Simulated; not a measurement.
# HfS2/HfS2 (1T bilayer): band gap by G0W0 on PBEsol, part 2 of 2

How far does one-shot GW move the PBEsol gap of HfS2/HfS2 (1T bilayer)?

PBEsol, then G0W0 on it, plane waves, PAW. Known limits of the many-body steps: finite bands, screening cutoff and k mesh; no spin-orbit coupling in G0W0.

So far. Step 2 (Relaxing the structure): The program's warnings for this run: xc potential rough in thin density. Step 3 (The PBEsol band structure): Over mesh and path the gap is 0.795 eV, from k = Γ to k = (0.500, 0.000, 0.000). The least direct gap found is 1.845 eV, at k = (0.500, 0.000, 0.000). The program's warnings for this run: xc potential rough in thin density.

## (4) The quasiparticle correction

G0W0 replaces the xc potential by a self-energy built once from the orbitals of the start. Levels are corrected in the window of bands that the input names, at points of the mesh.

This step: G0W0 on PBEsol, plane waves, PAW; PAW set soft_1.

input.yaml

```yaml
crystal:
  lattice:
    - [3.5703808784, 0.0, 0.0]
    - [-1.7851904392, 3.0920405419, 0.0]
    - [0.0, 0.0, 40.5]
  atoms:
    - { symbol: Hf, position: [0.0, 0.0, 0.4290814333] }
    - { symbol: S, position: [0.3333333333, 0.6666666667, 0.4648810298] }
    - { symbol: S, position: [0.6666666667, 0.3333333333, 0.393216192] }
    - { symbol: Hf, position: [0.3333333333, 0.6666666667, 0.5709185667] }
    - { symbol: S, position: [0.6666666667, 0.3333333333, 0.606783808] }
    - { symbol: S, position: [0.0, 0.0, 0.5351189702] }
  periodic: [true, true, false]
kpoints:
  mp_grid: { grid: [6, 6, 1] }
hamiltonian:
  xc: pbesol
  pseudopotentials: { kind: paw, paw: { folder: soft_1 }, xc_functional: pbe }
scf:
  occupations: { method: fixed }
  convergence: { dr2_threshold: 1.0e-10 }
gw:
  n_empty_bands: 659
  ecut_chi: 75.0
  qp_bands: [v2, c2]
  qp_kpoints: band_edges
  screening: { model: contour_deformation }
```

Run with:

```
$ dft run input.yaml --threads 8 --pin off --max-ram 17510MiB --backend cpu --events-out ev --progress --plain --runs-dir out
```

Numbers of over 12 decimals in the logs are rounded to 6 here.

The log of the run:

```text
[...]
Crystal: 6 atoms, lattice volume = 447.110 Å³
Basis set: ecut = 420 eV, 8637 PW (Γ)
Bands: 46, of which v1, the nominal top of the filled ones, is band 38 counted from 1 (37 counted from 0)
Symmetry: 12 space group operations
[...]
k-points: 7 of 36
[...]
SCF iter   1: F=—  HF=-34748.147012 eV  |F-HF|=—  |Δ(HF+E_count)|=         —  Δρ=2.69e-2  dr2=4.84e0  ethr=3.10e-3  ⟨swp⟩=7.0  Hψ=1586  notcnv=0  defer=39
[...]
SCF iter  14: F=-34746.583194 eV  HF=-34746.583194 eV  |F-HF|=4.37e-11  |Δ(HF+E_count)|=  1.38e-10  Δρ=7.18e-8  dr2=2.50e-11  ethr=1.00e-12  ⟨swp⟩=33.0  Hψ=2054  notcnv=0
SCF 1 converged in 14 iterations: F = -34746.583194 eV  dr2 = 2.50e-11
[...]
G₀W₀ screening: q 1/7
[... further progress lines ...]
SCF converged after 14 iterations
Free energy (F): -34746.583194 eV
[...]
Internal energy: -34746.583194 eV  (E = F + TS)
E sigma→0 (E₀):  -34746.583194 eV
Fermi energy:    -6.200649 eV
[...]
--- Band table (eV; the first three rows and the last of 7) ---
  k-point 0: bands = [... 34 lower, -6.3059, -6.3059, -6.2006, -6.2006, -4.3118, -4.3118, -4.2878, -4.2878, ... 4 higher]
  k-point 1: bands = [... 34 lower, -7.0605, -6.9538, -6.8288, -6.5076, -4.5382, -4.3804, -3.5020, -3.4286, ... 4 higher]
  k-point 2: bands = [... 34 lower, -7.4199, -7.3441, -7.2706, -7.1895, -5.1869, -4.8555, -2.5375, -2.4620, ... 4 higher]
  k-point 6: bands = [... 34 lower, -8.2954, -8.2632, -7.8632, -7.8632, -3.4939, -3.4939, -2.8261, -2.6647, ... 4 higher]
--- G₀W₀: contour deformation, 7 samples at zero and on the imaginary axis and 1 off it, 36 q-points, 659 empty bands' worth ---
  eigenvalues of the whole cell's RPA ε∞ on this k-mesh (on a slab, of 1 + 4πα/V) = 1.2298, 4.5805, 4.5805; static W/v taken at q = 0 is 0.391903
  bands read: the sum over 697 bands ends inside a degenerate multiplet in 1 slot, whose members it reads at an even weight; the widest, k=6: bands 697 to 698 (counted from 1) at 1/2 each
  gw.qp_kpoints: band_edges: 4 of 7 stored k-points solved, in 1 pass; an edge of the gap read off the rows below is read off those points alone
    valence top: of the k-points left out ik 4 came nearest to being solved in a further pass, in band 38 (counted from 1, as in the quasiparticle table): it holds the edge there only if its correction is more favourable than any solved in that band by at least 0.685 eV; those differ by 0.081 eV
    conduction bottom: of the k-points left out ik 5 came nearest to being solved in a further pass, in band 39 (counted from 1, as in the quasiparticle table): it holds the edge there only if its correction is more favourable than any solved in that band by at least 1.003 eV; those differ by 0.169 eV
    ik  band        ε_KS         Σx   Σc(E_QP)       V_xc       Z   E_QP_lin       E_QP  E_QP is
     0    37     -6.2006   -18.6893     1.7938   -16.4900  0.7322    -6.6108    -6.6062  root
     0    38     -6.2006   -18.6893     1.7938   -16.4900  0.7322    -6.6108    -6.6062  root
     0    39     -4.3118   -10.8627    -4.5035   -16.1153  0.7364    -3.5423    -3.5627  root
     0    40     -4.3118   -10.8627    -4.5035   -16.1153  0.7364    -3.5423    -3.5627  root
     1    37     -6.8288   -18.1724     1.7438   -16.0384  0.7281    -7.2239    -7.2190  root
     1    38     -6.5076   -18.1740     2.0119   -15.7337  0.7234    -6.9417    -6.9360  root
     1    39     -4.5382   -10.4625    -4.2345   -15.3771  0.7390    -3.8421    -3.8581  root
     1    40     -4.3804   -10.6886    -4.2965   -15.6832  0.7356    -3.6650    -3.6823  root
     2    37     -7.2706   -18.4664     2.1299   -15.8815  0.7226    -7.7325    -7.7255  root
     2    38     -7.1895   -18.1894     2.3156   -15.4111  0.7129    -7.6604    -7.6521  root
     2    39     -5.1869   -10.0839    -3.8460   -14.5394  0.7446    -4.5664    -4.5775  root
     2    40     -4.8555   -10.4945    -3.9984   -15.1433  0.7382    -4.1908    -4.2051  root
     3    37     -7.4262   -18.6159     2.3553   -15.7614  0.7185    -7.9346    -7.9253  root
     3    38     -7.2503   -18.7408     2.2934   -15.9611  0.7226    -7.7447    -7.7365  root
     3    39     -5.4052   -10.2969    -3.6170   -14.4939  0.7439    -4.8159    -4.8254  root
     3    40     -5.0547   -10.5556    -3.8546   -15.0428  0.7384    -4.4094    -4.4220  root
```

The job ended after 5.2 min (8 threads of Arm Neoverse V1, shared host; peak memory 8.7 GiB; 39 min of CPU time).

Numbers from this step:

- bands summed: 697
- plane waves in the screening matrix: 711
- q-points in the mesh: 36
- G0W0 gap over the corrected points: 1.781 eV
- k of the valence top: 0, 0, 0
- k of the conduction bottom: 0, -0.5, 0
- starting gap on the mesh: 0.7954 eV
- Z at the valence top: 0.7322
- Z at the conduction bottom: 0.7439
- least direct G0W0 gap over the corrected points: 2.911 eV

Over 4 of 7 irreducible mesh points the G0W0 gap is 1.781 eV, from k = Γ to k = (0.000, -0.500, 0.000). The PBEsol gap of this run on the mesh is 0.795 eV. The two states that bound the G0W0 gap lie that far apart at the start, so the correction of the gap is 1.781 − 0.795 = +0.986 eV.

Labels follow the order of the start: v1 is the top filled band, c1 the lowest empty one; levels that stay degenerate share a row, the window can cut a multiplet, doubted levels are not marked in this list, bands outside the window were not corrected, and the list may be a part of the corrected levels. The levels before and after the correction (eV, zero at the valence-band top of each column):

```csv
,conduction bottom,valence top
Kohn-Sham,0.80,0.00
G0W0,1.78,0.00
```

```csv
,level,occupation,energy (eV)
Kohn-Sham,Γ v2-v1,2,0.000
Kohn-Sham,Γ c1-c2,0,1.889
Kohn-Sham,(0 -0.5 0) v2,2,-1.226
Kohn-Sham,(0 -0.5 0) v1,2,-1.050
Kohn-Sham,(0 -0.5 0) c1,0,0.795
Kohn-Sham,(0 -0.5 0) c2,0,1.146
G0W0,Γ v2-v1,2,0.000
G0W0,Γ c1-c2,0,3.043
G0W0,(0 -0.5 0) v2,2,-1.319
G0W0,(0 -0.5 0) v1,2,-1.130
G0W0,(0 -0.5 0) c1,0,1.781
G0W0,(0 -0.5 0) c2,0,2.184
```

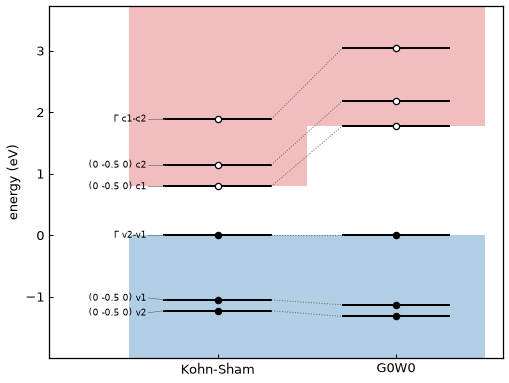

Levels before and after the correction. Shaded: valence and conduction bands. Filled marks are occupied levels, open marks empty ones.

The parts of the quasiparticle energy for the two states that bound the G0W0 gap, in eV on the run's own scale (QP = start + Σx + Σc − Vxc, with Σc at the quasiparticle energy):

```csv
edge,k,band,start,Σx,Σc,Vxc,Z,QP
valence top,Γ,37,−6.201,−18.689,1.794,−16.490,0.732,−6.606
conduction bottom,"(0.000, -0.500, 0.000)",39,−5.405,−10.297,−3.617,−14.494,0.744,−4.825
```

## (5) Spin-orbit coupling in PBEsol

This run has two-component orbitals with spin-orbit coupling.

This step: DFT, PBEsol with spin-orbit coupling, plane waves, PAW; PAW set soft_1.

Edit input.yaml of step 4 so:

```diff
@@ -15,13 +15,17 @@
   mp_grid: { grid: [6, 6, 1] }
+  band_path:
+    path: [[0.0, 0.0, 0.0], [0.5, 0.0, 0.0], [0.3333333333, 0.3333333333, 0.0]]
+    npoints: 1
 hamiltonian:
   xc: pbesol
-  pseudopotentials: { kind: paw, paw: { folder: soft_1 }, xc_functional: pbe }
+  pseudopotentials: { kind: paw_fr, paw: { folder: soft_1 }, xc_functional: pbe }
 scf:
-  occupations: { method: fixed }
-  convergence: { dr2_threshold: 1.0e-10 }
-gw:
-  n_empty_bands: 659
-  ecut_chi: 75.0
-  qp_bands: [v2, c2]
-  qp_kpoints: band_edges
-  screening: { model: contour_deformation }
+  occupations: { method: fermi_dirac, width: 0.02 }
+  n_extra_bands: 12
+magnetization:
+  noncollinear: true
+  spin_orbit: true
+output:
+  eigenvalues: true
+  forces: true
+  stress: true
```

The log of the run:

```text
[...]
non-collinear run that drives no moment, with spin-orbit: no starting moment large enough to seed its density (crystal.atoms[].spin), no starting occupations that ask for one, no magnetisation constraint and no magnetic field, so the semilocal B_xc is pinned to zero
Crystal: 6 atoms, lattice volume = 447.110 Å³
Basis set: ecut = 420 eV, 8637 PW (Γ), exchange–correlation on 48×48×576 points (8 copies of the dense FFT grid, shifted against one another)
Bands: 88, of which v1, the nominal top of the filled ones, is band 76 counted from 1 (75 counted from 0)
Symmetry: 12 space group operations + 12 with time reversal
[...]
k-points: 7 of 36
Projection manifold: j_resolved (fully-relativistic pseudo-atomic orbitals)
[...]
SCF iter   1: F=—  HF=-34784.612141 eV  |F-HF|=—  |Δ(HF+E_count)|=         —  Δρ=2.70e-2  dr2=4.83e0  dr2_m=0.00e0 (ungated)  ethr=3.10e-3  |M|=0.00e0 ∫|m|=0.00e0 μB  |m|>n=0.0e0 m-floor=0.0e0 τ_xc=0.0e0  β_m=0.30  ⟨swp⟩=12.0  Hψ=2106  notcnv=0
[...]
spin=Noncollinear: Resta preconditioning applied to the charge; magnetization (m_x, m_y, m_z) channels mix plain (no charge-response kernel on spin).
SCF iter   2: F=—  HF=-34783.463427 eV  |F-HF|=—  |Δ(HF+E_count)|=    1.15e0  Δρ=1.57e-2  dr2=1.39e0  dr2_m=0.00e0 (ungated)  ethr=3.10e-3  |M|=0.00e0 ∫|m|=0.00e0 μB  |m|>n=0.0e0 m-floor=0.0e0 τ_xc=0.0e0  β_m=0.45  ⟨swp⟩=4.1  Hψ=653  notcnv=0  defer=48
[...]
SCF iter  11: F=-34783.067663 eV  HF=-34783.067663 eV  |F-HF|=7.97e-9  |Δ(HF+E_count)|=   2.11e-8  Δρ=1.66e-6  dr2=1.38e-8  dr2_m=0.00e0 (ungated)  ethr=1.32e-10  |M|=0.00e0 ∫|m|=0.00e0 μB  |m|>n=0.0e0 m-floor=0.0e0 τ_xc=0.0e0  ⟨swp⟩=20.9  Hψ=2125  notcnv=0
SCF 1 converged in 11 iterations: F = -34783.067663 eV  dr2 = 1.38e-8
[...]
SCF converged after 11 iterations
Magnetization: |M| = 0.0000 μB,  M = (+0.0000, +0.0000, +0.0000) μB
Absolute magnetization: 0.0000 μB (∫|m|)
  site 0: m = (+0.0000, +0.0000, +0.0000) μB, |m| = 0.0000 μB  (R = 1.04 Å)
  site 1: m = (+0.0000, +0.0000, +0.0000) μB, |m| = 0.0000 μB  (R = 1.04 Å)
  site 2: m = (+0.0000, +0.0000, +0.0000) μB, |m| = 0.0000 μB  (R = 1.04 Å)
  site 3: m = (+0.0000, +0.0000, +0.0000) μB, |m| = 0.0000 μB  (R = 1.04 Å)
  site 4: m = (+0.0000, +0.0000, +0.0000) μB, |m| = 0.0000 μB  (R = 1.04 Å)
  site 5: m = (+0.0000, +0.0000, +0.0000) μB, |m| = 0.0000 μB  (R = 1.04 Å)
Free energy (F): -34783.067663 eV
[...]
Internal energy: -34783.067663 eV  (E = F + TS)
E sigma→0 (E₀):  -34783.067663 eV
Fermi energy:    -5.776283 eV
[...]
--- Forces (eV/Å), atoms counted from 1 ---
  atom   1  Hf    -0.00000000     0.00000000    -0.07658253
  atom   2  S     -0.00000000     0.00000000    -0.04213154
  atom   3  S     -0.00000000    -0.00000000    -0.04401293
  atom   4  Hf     0.00000000    -0.00000000     0.07658253
  atom   5  S      0.00000000     0.00000000     0.04401293
  atom   6  S     -0.00000000    -0.00000000     0.04213154
  max |Σ_I F_I| component: 1.85e-17 eV/Å
--- 2D stress c σ (N/m, compression-positive) ---
        2.020522      -0.000000       0.000000
       -0.000000       2.020522       0.000000
        0.000000       0.000000       0.000000
  P = ½ c Tr σ = 2.0205 N/m
--- Band table (eV; the first three rows and the last of 7) ---
  k-point 0: bands = [... 72 lower, -6.2376, -6.2376, -6.1319, -6.1319, -4.3311, -4.3311, -4.3102, -4.3102, ... 8 higher]
  k-point 1: bands = [... 72 lower, -6.8341, -6.8341, -6.4970, -6.4970, -4.5337, -4.5337, -4.3794, -4.3794, ... 8 higher]
  k-point 2: bands = [... 72 lower, -7.2197, -7.2197, -7.1618, -7.1618, -5.1797, -5.1797, -4.8498, -4.8498, ... 8 higher]
  k-point 6: bands = [... 72 lower, -7.8630, -7.8630, -7.8489, -7.8489, -3.5028, -3.5028, -3.4946, -3.4946, ... 8 higher]
```

The job ended after 21 s (8 threads; peak memory 3.2 GiB; 2.6 min of CPU time).

This step gave:

- gap: 0.7331 eV
- valence top at: Γ
- conduction bottom at: M
- least direct gap: 1.801 eV
- cell height: 40.5 Å
- thickness between outer atoms: 8.649 Å
- ionisation potential (top face): 6.132 eV
- electron affinity (top face): 5.399 eV

Over mesh and listed points the gap is 0.733 eV, from k = Γ to k = (0.500, 0.000, 0.000). The least direct gap found is 1.801 eV, at k = Γ. PBEsol+SOC against PBEsol: 0.733 − 0.795 = −0.062 eV, with the same mesh, set of files (read in its fully relativistic form for the spin-orbit run) and cutoff, and both edges at the same k points. The spin-orbit run sees mesh and listed points alone, so its gap is an upper bound: the coupling can move an edge off these points, and the change over the zone, its sign included where it is small, is not known.

## (6) Side by side

Each gap is the least one over the points named; times are wall times on shared hosts, not benchmarks. A G0W0 time includes the run's own self-consistent start. Runs with listed points see these and the mesh alone, so an edge that moves elsewhere is missed. Rows marked * are further runs, not shown as steps, whose inputs differ from the G0W0 step on the same start in the columns given; solver thresholds can differ too. Symmetry makes (0.500, 0.000, 0.000) and (0.000, -0.500, 0.000) one point.

```csv
level,mesh,"files, cutoff","bands summed, screening",points,gap (eV),valence top,conduction bottom,least direct gap (eV),time
PBEsol,6×6×1,"soft_1 PAW, 420 eV",-,mesh and path,0.795,Γ,"(0.500, 0.000, 0.000)",1.845,4.9 s
PBEsol+SOC,6×6×1,"soft_1 PAW, 420 eV",-,mesh and listed points,0.733,Γ,"(0.500, 0.000, 0.000)",1.801,21 s
G0W0@PBEsol*,6×6×1,"soft_1 PAW, 420 eV","304, 41 eV",4 of 7 irreducible mesh points,1.697,Γ,"(0.000, -0.500, 0.000)",2.858,62 s
G0W0@PBEsol,6×6×1,"soft_1 PAW, 420 eV","697, 75 eV",4 of 7 irreducible mesh points,1.781,Γ,"(0.000, -0.500, 0.000)",2.911,5.2 min
```

## (7) Summary of results

* PBEsol gap over mesh and path: 0.795 eV, from k = Γ to k = (0.500, 0.000, 0.000)
* G0W0@PBEsol gap over 4 of 7 irreducible mesh points: 1.781 eV, from k = Γ to k = (0.000, -0.500, 0.000)
* PBEsol+SOC gap over mesh and listed points: 0.733 eV
* GW settings: 6×6×1 mesh, 659 empty bands, screening to 75 eV, PAW set soft_1 files
* known limits: finite bands, screening cutoff and k mesh; no spin-orbit coupling in G0W0

What this shows: Over 4 of 7 irreducible mesh points the G0W0 gap is 1.781 eV, from k = Γ to k = (0.000, -0.500, 0.000). The PBEsol gap of this run on the mesh is 0.795 eV. The two states that bound the G0W0 gap lie that far apart at the start, so the correction of the gap is 1.781 − 0.795 = +0.986 eV. The valence state moves by −6.606 − (−6.201) = −0.405 eV and the conduction state by −4.825 − (−5.405) = +0.580 eV, on the run's own scale; with 304 bands the edge states move by −0.105 and +0.796 eV, so the split between the edges depends on the bands and cutoff. Both edges that PBEsol shows over mesh and path lie at k points where levels were corrected. Levels at other points were not corrected, so a lower G0W0 gap elsewhere in the zone is not ruled out. From 304 bands and 41 eV to 697 bands and 75 eV the gap moves by 1.781 − 1.697 = +0.084 eV; bands and screening cutoff rise together, so their parts are not told apart. Two runs can't test a law of convergence, so the limit is not known. PBEsol+SOC against PBEsol: 0.733 − 0.795 = −0.062 eV, with the same mesh, set of files (read in its fully relativistic form for the spin-orbit run) and cutoff, and both edges at the same k points. The spin-orbit run sees mesh and listed points alone, so its gap is an upper bound: the coupling can move an edge off these points, and the change over the zone, its sign included where it is small, is not known. What spin-orbit coupling does to the G0W0 levels was not computed, so no sum with the G0W0 gap is formed. The G0W0 runs are scalar-relativistic. No pair of G0W0 runs that differ in the mesh alone is shown (6×6×1 is a supercell whose nearest images lie 21 Å apart), so the error from the mesh is not known here. G0W0 is shown with one set of atomic data (soft_1 PAW), so the error from the files is not known here.

[Paths, hosts, dates, memory and timing lines, banners, echoed tables and standing remarks are left out of the program output.]

[Logs are printed without paths, hosts, clocks, repeated set-up lines and the standing remarks that a program may print on its own settings, such as how far it seeks lower states.]

[Runs of the session that timed out or met a known fault of the program may be left out.]

[Cells called generated may have been cut or substituted from an entry of the Crystallography Open Database or the Materials Project.]

[Hosts, paths, dates, database ids (printed as entryN), source tags and the programs' standing remarks are cut or masked in the printed files.]
